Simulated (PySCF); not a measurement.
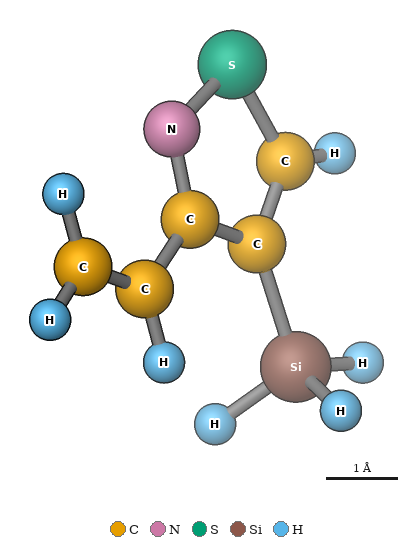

Figure 1. The input geometry (ball-and-stick view, seen at a tilt). Bond lengths as drawn: C–C 1.33 to 1.45 Å, C–H 1.08 to 1.09 Å, C–N 1.31 Å, C–S 1.71 Å, C–Si 1.87 Å, H–Si 1.45 Å and N–S 1.66 Å.

**NMR shielding calculation of C₅H₇NSSi**

C₅H₇NSSi, SMILES C=Cc1nscc1[SiH3], computed with GIAO BP86/pcSseg-1 NMR shielding, non-relativistic, IEF-PCM methanol (PySCF 2.14.0).

The geometry comes from this level: GFN1-xTB. Figures and captions count atoms from 1; the log counts them from 0 in places.

### Input file
```
{"job": {"xc": "BP86", "basis": "pcSseg-1", "solvent": "methanol", "grid": 1, "scf": {"conv": 1e-06}, "kind": "nmr", "pop": false}, "charge": 0, "multiplicity": 1}
C      2.742061    -0.496111     0.146687
C      1.432064    -0.553595    -0.078219
C      0.499933     0.487764     0.323915
N      0.926610     1.560426     0.941470
S     -0.324403     2.591845     1.290888
C     -1.491898     1.564381     0.587901
C     -0.924099     0.418431     0.078763
Si    -1.803358    -0.989433    -0.778991
H      3.187867     0.350178     0.653060
H      3.415554    -1.282902    -0.162121
H      0.991203    -1.409501    -0.588658
H     -2.533986     1.843161     0.578756
H     -1.600147    -2.230258    -0.052614
H     -1.298233    -1.152156    -2.130627
H     -3.223583    -0.694239    -0.832122
```

The first line tells a small driver script what to run in PySCF; the rest is the geometry in Å.

Launch command:
```bash
OMP_NUM_THREADS=1 python <driver script> task.json out
```

### The program's output
```
final grid: 61056 points
cycle   1  E = -937.0906728554  dE =  1.018e+00  |g| = 5.282e-01  |ddm| = 4.058e+00
cycle   2  E = -936.9540808919  dE =  1.366e-01  |g| = 8.718e-01  |ddm| = 1.502e+00
cycle   3  E = -937.1586644818  dE = -2.046e-01  |g| = 1.594e-01  |ddm| = 1.099e+00
cycle   4  E = -937.1648090574  dE = -6.145e-03  |g| = 6.206e-02  |ddm| = 2.229e-01
cycle   5  E = -937.1656300238  dE = -8.210e-04  |g| = 2.797e-02  |ddm| = 7.651e-02
cycle   6  E = -937.1658209442  dE = -1.909e-04  |g| = 9.496e-03  |ddm| = 3.210e-02
cycle   7  E = -937.1658380819  dE = -1.714e-05  |g| = 4.661e-03  |ddm| = 1.080e-02
cycle   8  E = -937.1658428699  dE = -4.788e-06  |g| = 1.032e-03  |ddm| = 5.174e-03
cycle   9  E = -937.1658431510  dE = -2.811e-07  |g| = 3.619e-04  |ddm| = 1.237e-03
converged SCF energy = -937.1658431510

GIAO shielding tensors (ppm)
atom      isotropic    diamagn.    paramagn.     s11        s22        s33       span
  0 C       55.524     251.293    -195.769    -47.548     48.444    165.676    213.224
  1 C       46.649     255.179    -208.530    -64.042     57.030    146.959    211.001
  2 C       11.339     254.443    -243.105    -52.533     -8.251     94.800    147.333
  3 N      -49.095     329.841    -378.936   -261.649    -85.349    199.713    461.363
  4 S       60.755    1057.755    -997.000    -98.656    136.819    144.102    242.758
  5 C       17.395     259.204    -241.810    -78.540      6.999    123.725    202.264
  6 C       51.420     256.227    -204.807    -13.137     24.437    142.959    156.096
  7 Si     421.639     882.668    -461.029    396.942    413.472    454.504     57.562
  8 H       24.534      30.729      -6.195     22.110     22.852     28.638      6.528
  9 H       25.659      28.048      -2.389     23.840     24.586     28.551      4.710
 10 H       24.255      32.881      -8.625     20.858     22.124     29.784      8.926
 11 H       22.870      30.789      -7.919     21.047     21.780     25.784      4.737
 12 H       27.249      29.979      -2.730     23.748     25.788     32.211      8.463
 13 H       27.249      29.972      -2.724     23.753     25.779     32.215      8.462
 14 H       27.241      29.393      -2.152     22.988     26.512     32.223      9.235
```

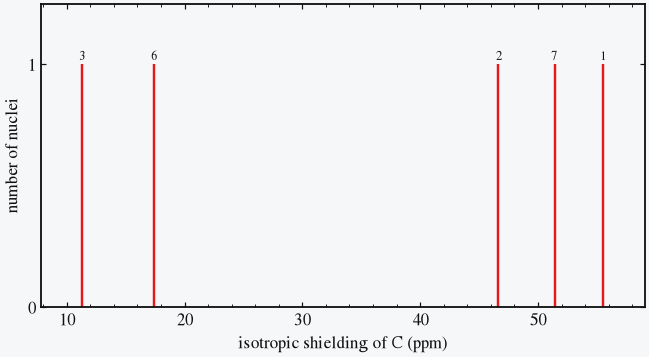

Figure 2. Isotropic shieldings of the carbon nuclei in this fixed geometry, labelled by atom number; shielding grows to the right, so chemical shift grows to the left. The least shielded is C3 (11.3 ppm), the most shielded C1 (55.5 ppm).

### Key numbers

- outcome: converged
- total energy: −937.165843 hartree
- HOMO: −6.14 eV
- LUMO: −2.49 eV
- dipole moment: 2.37 D
- isotropic shielding, C: 11.3 to 55.5 ppm
- isotropic shielding, N: −49.1 ppm
- isotropic shielding, S: 60.8 ppm
- isotropic shielding, Si: 421.6 ppm
- isotropic shielding, H: 22.9 to 27.2 ppm
- hardware: 1 CPU thread, shared host
- wall time: 13 s
- peak memory: 0.74 GiB

Hardware used: one thread of Arm Neoverse V1. The machine was shared with other jobs.
